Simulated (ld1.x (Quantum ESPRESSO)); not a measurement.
# Pseudopotential generation, with input and output: Th

System: thorium (Th, Z = 90), core [Xe] 4f14 5d10 6s2, reference valence 5f0 6p6 6d2 7s1.5 7p0 (an ion of charge +0.5), valence charge 10.
Method: ultrasoft potential, LDA (PZ), scalar-relativistic, made with ld1.x (Quantum ESPRESSO) 7.5.

### Input
```
 &input
   title='Th', zed=90., rel=1, dft='PZ', iswitch=3,
   config='[Rn] 5f0 6d2 7s1.5 7p0',
   nld=4, rlderiv=4.00, eminld=-4.0, emaxld=5.0, deld=0.02
 /
 &inputp
   pseudotype=3, tm=.true., lloc=-1, rcloc=2.15,
   nlcc=.true., rcore=1.10,
   which_augfun='PSQ', rmatch_augfun=1.40,
   file_pseudopw='Th.UPF', file_wfcaegen='ae.wfc', file_wfcncgen='nc.wfc', file_beta='beta', file_chi='chi', file_wfcusgen='us.wfc'
 /
8
7S  1  0   1.50   0.00  3.05  3.70  0.0
7S  1  0   0.00   0.25  3.05  3.70  0.0
6P  2  1   6.00   0.00  2.55  3.50  0.0
7P  3  1   0.00   0.00  2.55  3.50  0.0
6D  3  2   2.00   0.00  2.55  2.85  0.0
6D  3  2   0.00   0.85  2.55  2.85  0.0
5F  4  3   0.00   0.00  1.45  2.00  0.0
5F  4  3   0.00  -0.15  1.45  2.00  0.0
 &test
   configts(1)='5f0 6p6 6d2 7s1.5 7p0'
 /
```

Run as:
```bash
ld1.x < Th.in > Th.out
```

### Output
```
     Program LD1 v.7.5
     --------------------------- All-electron run ----------------------------

     Th
     scalar relativistic calculation

     atomic number is 90.00
     dft =PZ   lsd =0 sic =0 latt =0  beta=0.20 tr2=1.0E-14
     Exchange-correlation= PZ
                           (   1   1   0   0   0   0   0)
     mesh =1289 r(mesh) =  99.50325 a.u. xmin = -7.00 dx = 0.01250
     1 Ry =  13.60569312 eV, c = 137.03599908

     n l     nl                  e(Ry)          e(Ha)          e(eV)
     1 0     1S 1( 2.00)     -8083.6998     -4041.8499   -109984.3385
     2 0     2S 1( 2.00)     -1499.2556      -749.6278    -20398.4117
     2 1     2P 1( 6.00)     -1254.5526      -627.2763    -17069.0572
     3 0     3S 1( 2.00)      -375.8988      -187.9494     -5114.3636
     3 1     3P 1( 6.00)      -307.6210      -153.8105     -4185.3971
     4 0     4S 1( 2.00)       -94.6089       -47.3044     -1287.2195
     4 1     4P 1( 6.00)       -72.2922       -36.1461      -983.5857
     3 2     3D 1(10.00)      -246.4534      -123.2267     -3353.1698
     5 0     5S 1( 2.00)       -21.0414       -10.5207      -286.2830
     5 1     5P 1( 6.00)       -14.2196        -7.1098      -193.4673
     4 2     4D 1(10.00)       -49.1957       -24.5978      -669.3409
     6 0     6S 1( 2.00)        -3.6071        -1.8035       -49.0770
     5 2     5D 1(10.00)        -6.9006        -3.4503       -93.8872
     4 3     4F 1(14.00)       -24.4496       -12.2248      -332.6539
     6 1     6P 1( 6.00)        -1.9389        -0.9695       -26.3803
     5 3     5F 1( 0.00)        -0.5062        -0.2531        -6.8869
     6 2     6D 1( 2.00)        -0.4355        -0.2178        -5.9258
     7 0     7S 1( 1.50)        -0.5198        -0.2599        -7.0725
     7 1     7P 1( 0.00)        -0.2507        -0.1254        -3.4111

     final scf error:  4.7E-15 reached in  29 iterations

     Etot =  -52868.317210 Ry,  -26434.158605 Ha, -719310.099883 eV

     Ekin =   61681.373295 Ry,   30840.686647 Ha,  839217.836454 eV
     Encl = -133397.094694 Ry,  -66698.547347 Ha,-1814959.933909 eV
     Eh   =   19727.651954 Ry,    9863.825977 Ha,  268408.378526 eV
     Exc  =    -880.247764 Ry,    -440.123882 Ha,  -11976.380954 eV

     normalization and overlap integrals

     s(1S/1S) =  1.000000  <r> =   0.0141  <r2> =    0.0003  r(max) =   0.0084
     s(2S/2S) =  1.000000  <r> =   0.0592  <r2> =    0.0042  r(max) =   0.0498
     s(2P/2P) =  1.000000  <r> =   0.0549  <r2> =    0.0037  r(max) =   0.0423
     s(3S/3S) =  1.000000  <r> =   0.1528  <r2> =    0.0267  r(max) =   0.1405
     s(3P/3P) =  1.000000  <r> =   0.1566  <r2> =    0.0285  r(max) =   0.1441
     s(4S/4S) =  1.000000  <r> =   0.3318  <r2> =    0.1242  r(max) =   0.3167
     s(4P/4P) =  1.000000  <r> =   0.3567  <r2> =    0.1445  r(max) =   0.3371
     s(3D/3D) =  1.000000  <r> =   0.1422  <r2> =    0.0236  r(max) =   0.1165
     s(5S/5S) =  1.000000  <r> =   0.6967  <r2> =    0.5425  r(max) =   0.6621
     s(5P/5P) =  1.000000  <r> =   0.7848  <r2> =    0.6911  r(max) =   0.7318
     s(4D/4D) =  1.000000  <r> =   0.3709  <r2> =    0.1583  r(max) =   0.3371
     s(6S/6S) =  1.000000  <r> =   1.5310  <r2> =    2.6162  r(max) =   1.4017
     s(5D/5D) =  1.000000  <r> =   0.9291  <r2> =    0.9804  r(max) =   0.8396
     s(4F/4F) =  1.000000  <r> =   0.3703  <r2> =    0.1610  r(max) =   0.2975
     s(6P/6P) =  1.000000  <r> =   1.8741  <r2> =    3.9482  r(max) =   1.6698
     s(5F/5F) =  1.000000  <r> =   1.5865  <r2> =    3.1345  r(max) =   1.1476
     s(6D/6D) =  1.000000  <r> =   3.0244  <r2> =   10.6482  r(max) =   2.4295
     s(7S/7S) =  1.000000  <r> =   3.8911  <r2> =   16.9658  r(max) =   3.4476
     s(7P/7P) =  1.000000  <r> =   5.2770  <r2> =   31.3198  r(max) =   4.5960

     ------------------------ End of All-electron run ------------------------

     --------------------- Generating US pseudopotential ---------------------

      Generating local potential from pseudized AE potential:
      Matching radius rcloc =   2.1500

      Local pseudo, rcloc= 2.171 Estimated cut-off energy=     5.25 Ry

      Computing core charge for nlcc:

       r > 1.11 : true rho core
       r < 1.11 : rho core = a sin(br)/r    a=  25.26  b=   2.33

      Integrated core pseudo-charge :  17.68
      Wfc-us  7S rcutus= 3.670  Estimated cut-off energy=     9.27 Ry
      Wfc-us  7S rcutus= 3.670  Estimated cut-off energy=     4.84 Ry
      Wfc-us  6P rcutus= 3.491  Estimated cut-off energy=     7.31 Ry
      Wfc-us  7P rcutus= 3.491  Estimated cut-off energy=    13.69 Ry
      Wfc-us  6D rcutus= 2.858  Estimated cut-off energy=    13.88 Ry
      Wfc-us  6D rcutus= 2.858  Estimated cut-off energy=    19.62 Ry
      Wfc-us  5F rcutus= 2.014  Estimated cut-off energy=    39.04 Ry
      Wfc-us  5F rcutus= 2.014  Estimated cut-off energy=    41.65 Ry

      Problem with multipole  3  1:  5  2 l3=  1     -0.0000102
      Problem with multipole  3  1:  5  2 l3=  3     -0.0000195

     Q pseudized with Bessel functions
     Expected ecutrho=     553.4327 due to l1=  1   l2=  2

       Warning: n=1, l=0 expected 0 nodes, found 1
       Setting wfc to zero for this iteration
       (This warning will only be printed once per wavefunction)

       Zero norm: self consistency problem; state:  4 (l=  0, j=0.0)

 %%%%%%%%%%%%%%%%%%%%%%%%%%%%%%%%%%%%%%%%%%%%%%%%%%%%%%%%%%%%%%%%%%%%%%%%%%%%%%
     Error in routine chargeps (1):
     negative rho
 %%%%%%%%%%%%%%%%%%%%%%%%%%%%%%%%%%%%%%%%%%%%%%%%%%%%%%%%%%%%%%%%%%%%%%%%%%%%%%

     stopping ...
```

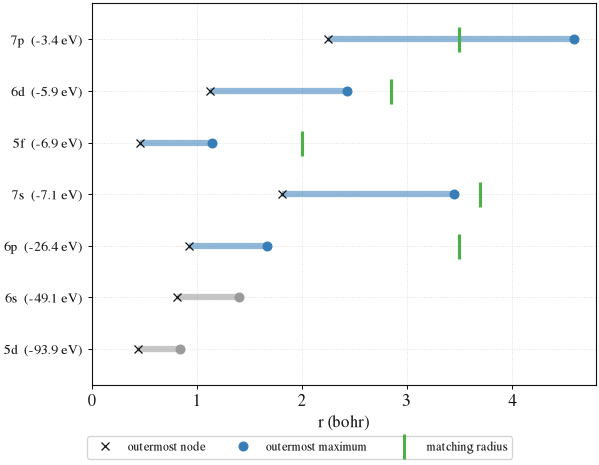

**Figure 1.** Outer shells of the all-electron reference atom: each bar runs from the outermost node (or the nucleus) to the outermost maximum of u(r); the tick is the radius chosen for the pseudo-wave. Shells without a tick have no pseudo-wave of their own. Levels, nodes and maxima are from ld1.x, scalar-relativistic.

- Radii against the shells: 6p: 3.50 bohr, outside the maximum; 7s: 3.70 bohr, outside the maximum; 5f: 2.00 bohr, outside the maximum; 6d: 2.85 bohr, outside the maximum; 7p: 3.50 bohr, between node and maximum.

### What the run reported

| quantity | value |
| --- | --- |
| outcome | ended with an error |
| hardware | 1 CPU thread, shared host |

### What went wrong

The generator stopped with the message “chargeps: negative rho”. In words: the spherical valence density built from the smooth waves and the augmentation charge turned negative at some radius.

Run time: the run behind this lasted 0.21 s of wall time on one thread (processor not recorded).
